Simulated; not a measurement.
## Simulated STM of 1T-SiTe2, 2 layers, AA

Wanted: filled- and empty-state images of 1T-SiTe2, 2 layers, AA.

Calculated with an electronic-structure code; plane-wave DFT, PBE-D4, built-in PAW, in the first sound run; inputs show where later runs differ.

## 1. The starting structure

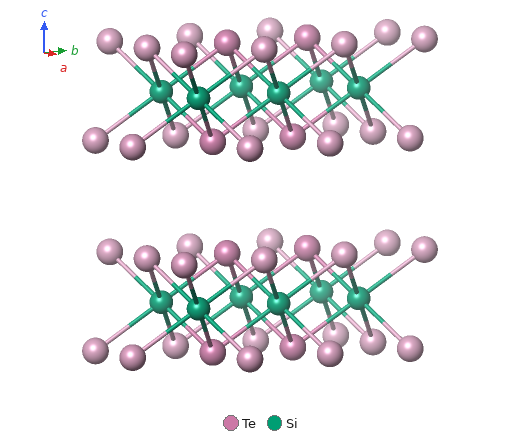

Start, viewed from the side, with the c axis up; tellurium pink, silicon teal. 1×2×1 cells are drawn. Some periodic images of atoms are drawn too.

The cell holds 6 atoms: 4 Te and 2 Si. Cell: a = 3.423 Å, b = 3.423 Å, c = 48.441 Å, α = 90.0°, β = 90.0°, γ = 120.0°. Vacuum lies along c.

Coordinates:

```cif
data_structure
_symmetry_space_group_name_H-M 'P 1'
_symmetry_Int_Tables_number 1
_cell_length_a 3.4226
_cell_length_b 3.4226
_cell_length_c 48.4413
_cell_angle_alpha 90.000
_cell_angle_beta 90.000
_cell_angle_gamma 120.000
_cell_volume 491.43
loop_
_atom_site_label
_atom_site_type_symbol
_atom_site_fract_x
_atom_site_fract_y
_atom_site_fract_z
_atom_site_occupancy
Te1 Te 0.66667 0.33333 0.40977 1
Si2 Si 0.00000 0.00000 0.43786 1
Te3 Te 0.33333 0.66667 0.46594 1
Te4 Te 0.66667 0.33333 0.53406 1
Si5 Si 0.00000 0.00000 0.56214 1
Te6 Te 0.33333 0.66667 0.59023 1
```

## 2. Relaxation

The starting cell is a guess, so the in-plane lattice and the atoms are relaxed first, with the slab cut off from its images along the normal.

Input file input.yaml:

```yaml
crystal:
  lattice:
    - [3.422597, 0.0, 0.0]
    - [-1.7112985, 2.9640559489, 0.0]
    - [0.0, 0.0, 48.4412904214]
  atoms:
    - { symbol: Te, position: [0.6666666667, 0.3333333333, 0.4097743852] }
    - { symbol: Si, position: [0.0, 0.0, 0.4378562673] }
    - { symbol: Te, position: [0.3333333333, 0.6666666667, 0.4659381493] }
    - { symbol: Te, position: [0.6666666667, 0.3333333333, 0.5340618507] }
    - { symbol: Si, position: [0.0, 0.0, 0.5621437327] }
    - { symbol: Te, position: [0.3333333333, 0.6666666667, 0.5902256148] }
  periodic: [true, true, false]
kpoints:
  mp_grid: { grid: [9, 9, 1] }
hamiltonian:
  xc: pbe
  dispersion: d4
scf:
  occupations: { method: fermi_dirac, width: 0.05 }
  convergence: { dr2_threshold: 1.0e-09 }
relax:
  f_tol: 0.015
  max_steps: 90
  cell: {}
output:
  write_potential: true
  write_density: true
  volumetric_format: npy
```

The run is started by

```console
> dft run input.yaml --threads 2 --pin off --max-ram 3072MiB --backend cpu --events-out ev --progress --plain --runs-dir out
```

Numbers of over 12 decimals in the logs are rounded to 6 here.

The program printed:

```text
Warning: relax.cell: scf.convergence.dr2_threshold = 1e-9 eV is looser than the 1.70825330274e-10 eV advised for a relaxation that steers and ends on the stress (1e-10 eV for each atom of the cell: 6, times the square of relax.cell.stress_2d_tol = 0.05 N/m over 18.7 Å (the atoms' height at the walk's start and 5 Å past either face), 2.668e-2 GPa, over a crystal's default 0.05). What an SCF threshold leaves in a stress goes as its square root, and in the free energy as the threshold itself, and one threshold admits the most on a small cell: [figures from the program's tests cut] Set scf.convergence.dr2_threshold to 1.70825330274e-10 eV or tighter. [rest of the remark cut]
Engine: dft, aarch64-unknown-linux-gnu
Pseudopotentials: kind: paw
Pseudopotential: Te, paw, valence charge 16, recommended cutoff 420 eV (normal), Te.paw
Pseudopotential: Si, paw, valence charge 4, recommended cutoff 420 eV (normal), Si.paw
Functional definition: PBE
  parameter kappa = 0.804
  parameter beta = 0.066725
  exchange = pbe_x(kappa = kappa, mu = beta*pi^2/3)
  correlation = pbe_c(beta = beta)
Crystal: 6 atoms, lattice volume = 491.426 Å³
Basis set: ecut = 420 eV, 9581 PW (Γ), exchange–correlation on 48×48×648 points (8 copies of the dense FFT grid, shifted against one another)
Bands: 44, of which v1, the nominal top of the filled ones, is band 36 counted from 1 (35 counted from 0)
Symmetry: 12 space group operations
Space group: P-3m1 (ITA 164), of the structure as read, at distance tolerance 7.9e-5 Å
k-points: 12 of 81
Non-local potential: Te, projectors of the file, l = 0: 2, l = 1: 2, l = 2: 2, l = 3: 2
Non-local potential: Si, projectors of the file, l = 0: 2, l = 1: 2, l = 2: 2
PAW form: soft (Blöchl's): semilocal exchange-correlation on the pseudo side does not see the compensation charge
PAW one-centre angular grid: Te, 590 points (default); XC on 64 Gauss nodes
PAW one-centre angular grid: Si, 110 points (default); XC on 64 Gauss nodes
Initial density: superposition of atomic densities (neutral atoms: chi_scale 0, normalization atom), corrected by the library's trained network
Initial wavefunctions: pseudopotential atomic-orbital guess
Functional: x = pbe(κ = 0.804, μ = 0.219515), c = pbe(β = 0.066725)
SCF iter   1: F=—  HF=-29188.480971 eV  |F-HF|=—  |Δ(HF+E_count)|=         —  Δρ=1.99e-3  dr2=1.45e-1  ethr=1.77e-3  ⟨swp⟩=18.4  Hψ=4023  notcnv=0  defer=7
preconditioner: auto → LDOS  [metal: Δε(μ)=0.106 eV  Ē_g=10.064 eV  σ=0.050 eV  W_gap=0.47  n_scr=30 (ndim 8)  ℏωp=9.5 eV  f_vac=0.733  D(μ)=1.65/eV (n_scr^D=12)  β→1.0]
SCF iter   2: F=—  HF=-29188.508209 eV  |F-HF|=—  |Δ(HF+E_count)|=   2.72e-2  Δρ=2.80e-3  dr2=2.64e-1  ethr=2.01e-4  ⟨swp⟩=6.5  Hψ=1741  notcnv=0  defer=27
SCF iter   3: F=—  HF=-29188.460982 eV  |F-HF|=—  |Δ(HF+E_count)|=   4.72e-2  Δρ=6.29e-4  dr2=1.21e-2  ethr=2.01e-4  ⟨swp⟩=5.6  Hψ=1346  notcnv=0  defer=28
SCF iter   4: F=—  HF=-29188.458823 eV  |F-HF|=—  |Δ(HF+E_count)|=   2.16e-3  Δρ=1.02e-4  dr2=6.61e-5  ethr=1.68e-5  ⟨swp⟩=3.5  Hψ=961  notcnv=0  defer=29
SCF iter   5: F=—  HF=-29188.458777 eV  |F-HF|=—  |Δ(HF+E_count)|=   4.66e-5  Δρ=3.49e-5  dr2=1.51e-5  ethr=9.18e-8  ⟨swp⟩=4.5  Hψ=1495  notcnv=0  defer=29
SCF iter   6: F=—  HF=-29188.458775 eV  |F-HF|=—  |Δ(HF+E_count)|=   2.13e-6  Δρ=1.40e-5  dr2=1.95e-6  ethr=2.10e-8  ⟨swp⟩=3.1  Hψ=1005  notcnv=0  defer=29
SCF iter   7: F=—  HF=-29188.458799 eV  |F-HF|=—  |Δ(HF+E_count)|=   2.42e-5  Δρ=3.18e-6  dr2=3.12e-7  ethr=2.71e-9  ⟨swp⟩=3.4  Hψ=1161  notcnv=0  defer=29
SCF iter   8: F=—  HF=-29188.458799 eV  |F-HF|=—  |Δ(HF+E_count)|=   1.73e-7  Δρ=1.29e-6  dr2=3.93e-8  ethr=4.33e-10  ⟨swp⟩=2.9  Hψ=694  notcnv=0  defer=29
SCF iter   9: F=—  HF=-29188.458799 eV  |F-HF|=—  |Δ(HF+E_count)|=   5.35e-8  Δρ=2.83e-7  dr2=2.39e-9  ethr=5.46e-11  ⟨swp⟩=3.6  Hψ=1009  notcnv=0  defer=29
SCF iter  10: F=-29188.458799 eV  HF=-29188.458799 eV  |F-HF|=4.40e-10  |Δ(HF+E_count)|=   6.80e-9  Δρ=6.75e-8  dr2=5.62e-11  ethr=1.39e-12  ⟨swp⟩=12.7  Hψ=4130  notcnv=0
SCF 1 converged in 10 iterations: F = -29188.458799 eV  dr2 = 5.62e-11
  greatest PAW one-centre occupation: 0.998 electrons in one spin orbital (limit 2), on the Te atom at site 3 (counted from 0), in its partial waves of l = 2
relax step   1: F+E_penalty+E_count = -29188.45879906 eV  Δ(F+E_penalty+E_count) = +0.000e0 eV  max|allowed force component| = 6.160e0 eV/Å  Δτ_max = 0.0000 Å  P = +49.550 N/m  Ω = 491.426 Å³  fix = [c, alpha, beta]  reactions: c +0.000 N/m  (10 SCF iters, accepted)
Crystal: 6 atoms, lattice volume = 507.125 Å³
Basis set: ecut = 420 eV, 9875 PW (Γ), exchange–correlation on 48×48×648 points (8 copies of the dense FFT grid, shifted against one another)
Initial density: handed on by an earlier stage of this run
Initial wavefunctions: those handed on with the density
iter 1 solved again at ethr=2.52e-4 eV; its pass at ethr=3.10e-3 eV (dr2=1.81e-1 eV) is discarded
SCF iter   1: F=—  HF=-29192.101726 eV  |F-HF|=—  |Δ(HF+E_count)|=         —  Δρ=5.77e-3  dr2=1.84e-1  ethr=2.52e-4  ⟨swp⟩=3.9  Hψ=4023  notcnv=0
preconditioner: auto → LDOS  [insulator: Δε(μ)=0.134 eV  Ē_g=9.465 eV  σ=0.050 eV  W_gap=0.57  n_scr=30 (ndim 8)  ℏωp=9.3 eV  f_vac=0.724  D(μ)=0.98/eV (n_scr^D=8)  ε∞_Penn≈2.0  β→1.0]
SCF iter   2: F=—  HF=-29192.076159 eV  |F-HF|=—  |Δ(HF+E_count)|=   2.56e-2  Δρ=2.11e-3  dr2=7.60e-2  ethr=2.52e-4  ⟨swp⟩=4.8  Hψ=1215  notcnv=0  defer=2
SCF iter   3: F=—  HF=-29192.060462 eV  |F-HF|=—  |Δ(HF+E_count)|=   1.57e-2  Δρ=7.93e-4  dr2=1.36e-2  ethr=1.06e-4  ⟨swp⟩=4.6  Hψ=1101  notcnv=0  defer=2
SCF iter   4: F=—  HF=-29192.057654 eV  |F-HF|=—  |Δ(HF+E_count)|=   2.81e-3  Δρ=1.83e-4  dr2=1.45e-4  ethr=1.89e-5  ⟨swp⟩=3.8  Hψ=1346  notcnv=0  defer=14
SCF iter   5: F=—  HF=-29192.057620 eV  |F-HF|=—  |Δ(HF+E_count)|=   3.39e-5  Δρ=3.01e-5  dr2=3.23e-6  ethr=2.01e-7  ⟨swp⟩=3.8  Hψ=1170  notcnv=0  defer=14
SCF iter   6: F=—  HF=-29192.057673 eV  |F-HF|=—  |Δ(HF+E_count)|=   5.31e-5  Δρ=7.86e-6  dr2=2.97e-7  ethr=4.48e-9  ⟨swp⟩=3.8  Hψ=1324  notcnv=0  defer=14
SCF iter   7: F=—  HF=-29192.057674 eV  |F-HF|=—  |Δ(HF+E_count)|=   6.30e-7  Δρ=1.89e-6  dr2=7.34e-8  ethr=4.13e-10  ⟨swp⟩=3.0  Hψ=1053  notcnv=0  defer=14
SCF iter   8: F=—  HF=-29192.057674 eV  |F-HF|=—  |Δ(HF+E_count)|=   4.54e-8  Δρ=7.47e-7  dr2=6.15e-9  ethr=1.02e-10  ⟨swp⟩=3.6  Hψ=1110  notcnv=0  defer=14
SCF iter   9: F=-29192.057674 eV  HF=-29192.057674 eV  |F-HF|=1.98e-9  |Δ(HF+E_count)|=   1.31e-8  Δρ=1.59e-7  dr2=1.26e-10  ethr=1.39e-12  ⟨swp⟩=12.9  Hψ=3949  notcnv=0
SCF 2 converged in 9 iterations: F = -29192.057674 eV  dr2 = 1.26e-10
[...]
SCF 3 converged in 9 iterations: F = -29193.312393 eV  dr2 = 1.20e-10
relax step   3: F+E_penalty+E_count = -29193.31239313 eV  Δ(F+E_penalty+E_count) = -1.255e0 eV  max|allowed force component| = 8.361e-1 eV/Å  Δτ_max = 0.1921 Å  P = +9.054 N/m  Ω = 552.813 Å³  energy of the carried Pulay correction = -3.638e-3 eV  fix = [c, alpha, beta]  reactions: c +0.000 N/m  (9 SCF iters, accepted)
[...]
relax step   4: F+E_penalty+E_count = -29193.54740723 eV  Δ(F+E_penalty+E_count) = -2.350e-1 eV  max|allowed force component| = 1.938e-1 eV/Å  Δτ_max = 0.0783 Å  P = +1.525 N/m  Ω = 582.735 Å³  energy of the carried Pulay correction = -5.261e-3 eV  fix = [c, alpha, beta]  reactions: c +0.000 N/m  (9 SCF iters, accepted)
[...]
relax step   5: F+E_penalty+E_count = -29193.57485914 eV  Δ(F+E_penalty+E_count) = -2.745e-2 eV  max|allowed force component| = 1.780e-1 eV/Å  Δτ_max = 0.2000 Å  P = +0.312 N/m  Ω = 581.376 Å³  energy of the carried Pulay correction = -5.190e-3 eV  fix = [c, alpha, beta]  reactions: c +0.000 N/m  (9 SCF iters, accepted)
[...]
relax step   6: F+E_penalty+E_count = -29193.58460963 eV  Δ(F+E_penalty+E_count) = -9.750e-3 eV  max|allowed force component| = 2.622e-2 eV/Å  Δτ_max = 0.0394 Å  P = -0.160 N/m  Ω = 588.299 Å³  energy of the carried Pulay correction = -5.554e-3 eV  fix = [c, alpha, beta]  reactions: c -0.000 N/m  (8 SCF iters, accepted)
[...]
relax step   7: F+E_penalty+E_count = -29193.58494404 eV  Δ(F+E_penalty+E_count) = -3.344e-4 eV  max|allowed force component| = 1.172e-2 eV/Å  Δτ_max = 0.0083 Å  P = -0.013 N/m  Ω = 587.046 Å³  energy of the carried Pulay correction = -5.488e-3 eV  fix = [c, alpha, beta]  reactions: c -0.000 N/m  (6 SCF iters, accepted)
[...]
relax step   8: F+E_penalty+E_count = -29193.59241734 eV  Δ(F+E_penalty+E_count) = -7.473e-3 eV  max|allowed force component| = 1.172e-2 eV/Å  Δτ_max = 0.0000 Å  P = +0.083 N/m  Ω = 587.046 Å³  fix = [c, alpha, beta]  reactions: c +0.000 N/m  stress off target by 8.26e-2 N/m on what of the cell is left free  SCF on the basis re-selected at this cell (its energy is not comparable with the rows above)  (6 SCF iters)
[...]
relax step   9: F+E_penalty+E_count = -29193.59244771 eV  Δ(F+E_penalty+E_count) = -3.038e-5 eV  max|allowed force component| = 1.495e-3 eV/Å  Δτ_max = 0.0036 Å  P = +0.003 N/m  Ω = 587.700 Å³  energy of the carried Pulay correction = -3.083e-5 eV  fix = [c, alpha, beta]  reactions: c +0.000 N/m  (6 SCF iters, accepted)
iter 1 solved again at ethr=5.19e-7 eV; its pass at ethr=3.10e-3 eV (dr2=3.74e-4 eV) is discarded
SCF iter   1: F=—  HF=-29193.591941 eV  |F-HF|=—  |Δ(HF+E_count)|=         —  Δρ=1.74e-5  dr2=4.11e-8  ethr=5.19e-7  ⟨swp⟩=5.3  Hψ=5472  notcnv=0
eigensolver tolerance schedule: the retry pair's looser diagonalisation over-reported the residual by 9108.53 of it (diagonalisation noise at an unbounded share of the residual, at the tolerance the schedule requests for it); recorded, not acted on — ethr = c·dr2/N_el stays at c = 1.0e-1
SCF iter   2: F=—  HF=-29193.592474 eV  |F-HF|=—  |Δ(HF+E_count)|=   5.33e-4  Δρ=8.99e-7  dr2=7.17e-9  ethr=5.70e-11  ⟨swp⟩=6.1  Hψ=1888  notcnv=0
SCF iter   3: F=—  HF=-29193.592473 eV  |F-HF|=—  |Δ(HF+E_count)|=   1.24e-6  Δρ=4.09e-7  dr2=1.53e-9  ethr=9.96e-12  ⟨swp⟩=3.0  Hψ=1125  notcnv=0
SCF iter   4: F=-29193.592474 eV  HF=-29193.592474 eV  |F-HF|=8.79e-8  |Δ(HF+E_count)|=   1.15e-6  Δρ=1.19e-7  dr2=1.15e-10  ethr=1.39e-12  ⟨swp⟩=18.9  Hψ=4445  notcnv=0
SCF 10 converged in 4 iterations: F = -29193.592474 eV  dr2 = 1.15e-10
relax step  10: F+E_penalty+E_count = -29193.59247417 eV  Δ(F+E_penalty+E_count) = -2.645e-5 eV  max|allowed force component| = 1.496e-3 eV/Å  Δτ_max = 0.0000 Å  P = +0.003 N/m  Ω = 587.700 Å³  fix = [c, alpha, beta]  reactions: c +0.000 N/m  stress off target by 2.63e-3 N/m on what of the cell is left free  SCF on the basis re-selected at this cell (its energy is not comparable with the rows above)  (4 SCF iters)
basis re-selected at this cell: Δ(F+E_penalty+E_count) = -2.645e-5 eV, ΔP = -0.000 N/m vs the last step (what re-selecting the basis moved, of the pressure what is left beyond the Pulay correction that the steps carried, after the strain that the cell walked since its last selection, with what the two solves' SCF thresholds leave and, on support functions, any second-order correction that the steps lacked; it is no m [...]
WARN: The output density's exchange-correlation potential varies sharply where the density is thin. Do not read a vacuum level from v_tot or v_xc, or from such a field of the output density. On a cell that repeats whose density bears no net charge and no dipole along the vacuum's axis use v_es (v_loc + v_h of the components); under efield.dipole_correction with no amplitude use v_es + v_field, which holds any externa [...]
SCF converged after 4 iterations
Free energy (F): -29193.592474 eV
Harris-Foulkes:  -29193.592474 eV  (|F-HF|=8.79e-8)
Internal energy: -29193.570826 eV  (E = F + TS)
E sigma→0 (E₀):  -29193.581650 eV
Entropy (-TS):   -0.021648 eV (-3.608 meV/atom)
Fermi energy:    -4.676674 eV
--- Per-component energies (eV) ---
  E_band       = -1980.858763
  E_kinetic    = 805.657884
  E_local      = -310155.451066  (includes V_loc(G=0)·N_el)
  E_nonlocal   = -1191.392517
  E_hartree    = 155298.233195
  E_xc         = -608.570624
  E_vxc        = -511.523511  (∫ρ·V_xc dr)
  E_paw        = -19674.364250  (= ΣΔE_a)
  E_vpaw       = -1524.615783  (= ΣTr[D̂ρ^β])
  E_aug_tail   = -0.000759  (compensation charges beyond the density's cutoff)
  E_ewald      = 146334.803430
  E_disp       = -2.486118  (pairwise vdW)
  E_smearing   = -0.021648  (= −TS)
  E_closure    = -0.000000  (closes the sum)
  Σ components = -29193.592474   (vs F -29193.592474, Δ=0.00e0)
--- Forces (eV/Å), atoms counted from 1 ---
  atom   1  Te     0.00000000     0.00000000    -0.00149622
  atom   2  Si    -0.00000000     0.00000000     0.00073437
  atom   3  Te     0.00000000    -0.00000000     0.00098760
  atom   4  Te     0.00000000     0.00000000    -0.00098760
  atom   5  Si     0.00000000    -0.00000000    -0.00073437
  atom   6  Te    -0.00000000    -0.00000000     0.00149622
  max |Σ_I F_I| component: 1.45e-18 eV/Å
--- 2D stress c σ (N/m, compression-positive) ---
        0.002630      -0.000000       0.000000
       -0.000000       0.002630       0.000000
        0.000000       0.000000       0.000000
  P = ½ c Tr σ = 0.0026 N/m
--- Band table (eV; the first three rows and the last of 12) ---
  k-point 0: bands = [... 32 lower, -4.7286, -4.7286, -4.6529, -4.6529, -3.4189, -2.8516, -1.5434, -1.5301, ... 4 higher]
  k-point 1: bands = [... 32 lower, -5.5051, -5.3960, -4.5516, -4.4434, -2.7113, -2.5955, -1.7859, -1.4731, ... 4 higher]
  k-point 2: bands = [... 32 lower, -6.5845, -5.7159, -4.7710, -4.5998, -3.7869, -3.4611, -1.3139, -0.9679, ... 4 higher]
  k-point 11: bands = [... 32 lower, -6.6645, -6.6645, -5.9692, -5.9692, -4.5878, -3.9169, -1.2094, -1.2094, ... 4 higher]
  the weakly bound empty levels are not read free of the cell's end (no_gap_told)
--- Relaxed structure (8 steps of the walk, 8 accepted, 2 SCFs on fresh bases) ---
  F+E_penalty+E_count = -29193.59247417 eV   max|allowed force component| = 1.496e-3 eV/Å   (the final SCF, on the basis selected at the relaxed cell)
  cell:  # Å, volume = 587.7001 Å³
    - [3.742870, 0, 0]
    - [-1.871435, 3.241420, 0]
    - [0, 0, 48.4412904214]
  atoms:
    - { symbol: Te, position: [0.666667, 0.333333, 0.398554] }
    - { symbol: Si, position: [-5.998773539707093e-18, 0, 0.432130] }
    - { symbol: Te, position: [0.333333, 0.666667, 0.465760] }
    - { symbol: Te, position: [0.666667, 0.333333, 0.534240] }
    - { symbol: Si, position: [5.9987735397071225e-18, 0, 0.567870] }
    - { symbol: Te, position: [0.333333, 0.666667, 0.601446] }
```

Run time: 4.5 min. Hardware: 2 threads of Arm Neoverse N1, shared host; peak memory 0.93 GiB.

The steps of the relaxation:

| step | energy less that of the first step (eV) | largest force component (eV/Å) | volume (Å³) |
| --- | --- | --- | --- |
| 1 | 0.0000 | 6.1597 | 491.43 |
| 2 | -3.5989 | 2.0252 | 507.12 |
| 3 | -4.8536 | 0.8361 | 552.81 |
| 4 | -5.0886 | 0.1938 | 582.73 |
| 5 | -5.1161 | 0.1780 | 581.38 |
| 6 | -5.1258 | 0.0262 | 588.30 |
| 7 | -5.1261 | 0.0117 | 587.05 |
| 8* | -5.1336 | 0.0117 | 587.05 |
| 9 | -5.1336 | 0.0015 | 587.70 |
| 10* | -5.1337 | 0.0015 | 587.70 |

Relaxation steps marked * repeat the geometry before them on a plane-wave basis chosen anew for their cell, so energy and pressure can jump there.

The run keeps the 12 symmetry operations that it works with, so distortions that break them were not tested.

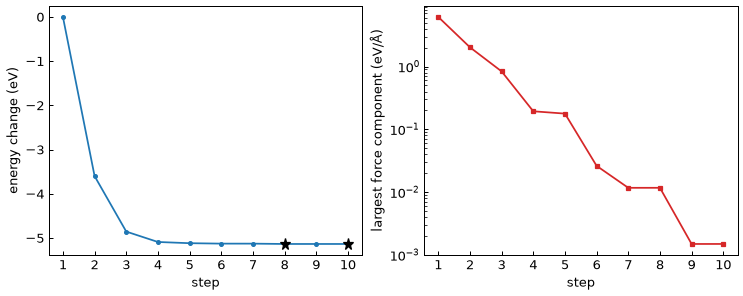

Energy and largest force along the relaxation. Stars mark steps on a basis chosen anew.

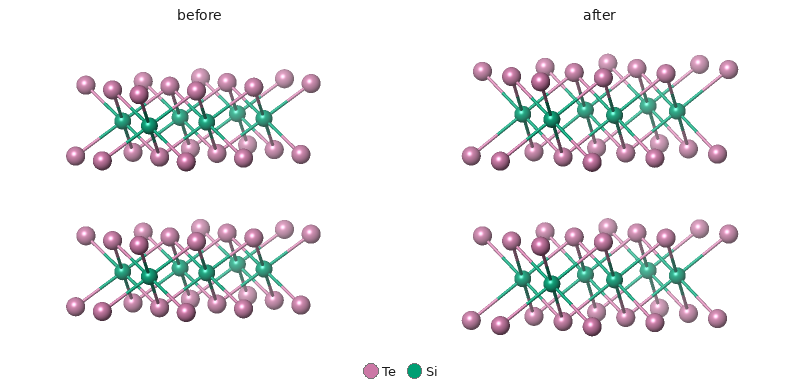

Before and after, at one scale.

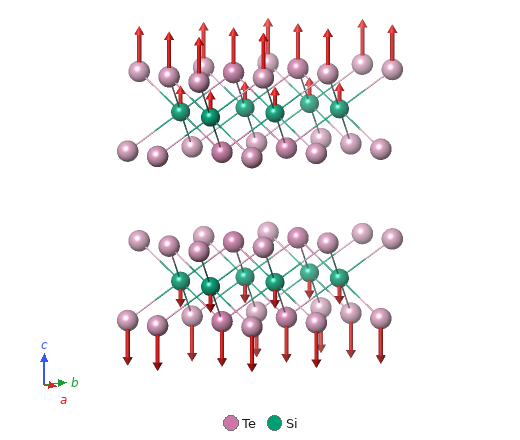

Displacements in the relaxation, exaggerated, measured against the changing cell; the longest in the cell stands for 0.54 Å. 1×2×1 cells are drawn. Some periodic images of atoms are drawn too.

| cell as run | before | after | change |
| --- | --- | --- | --- |
| a (Å) | 3.423 | 3.743 | +9.4 % |
| b (Å) | 3.423 | 3.743 | +9.4 % |

The atoms that moved most (Å, along periodic axes as changes of fractional coordinates times the final cell, across vacuum about the mean position):

| atom | dx | dy | dz | length |
| --- | --- | --- | --- | --- |
| Te6 | 0.000 | 0.000 | 0.544 | 0.544 |
| Te1 | 0.000 | 0.000 | -0.544 | 0.544 |
| Si2 | 0.000 | 0.000 | -0.277 | 0.277 |
| Si5 | 0.000 | 0.000 | 0.277 | 0.277 |
| Te4 | 0.000 | 0.000 | 0.009 | 0.009 |
| Te3 | 0.000 | 0.000 | -0.009 | 0.009 |

Final coordinates:

```xyz
6
Lattice="3.7429 0.0000 0.0000 -1.8714 3.2414 0.0000 0.0000 0.0000 48.4413" Properties=species:S:1:pos:R:3
Te    1.8714    1.0805   19.3065
Si    0.0000    0.0000   20.9329
Te    0.0000    2.1609   22.5620
Te    1.8714    1.0805   25.8793
Si    0.0000    0.0000   27.5084
Te    0.0000    2.1609   29.1348
```

Numbers from this step:

| Quantity | Value |
| --- | --- |
| energy at zero smearing | -29193.5816 eV |

The lattice constant a goes from 3.423 to 3.743 Å.

(Continued in part 2 of 3.)

[Logs are printed without paths, hosts, clocks, repeated set-up lines and the standing remarks that a program may print on its own settings, such as how far it seeks lower states.]

[Hosts, paths, dates, database ids (printed as entryN), source tags and the programs' standing remarks are cut or masked in the printed files.]
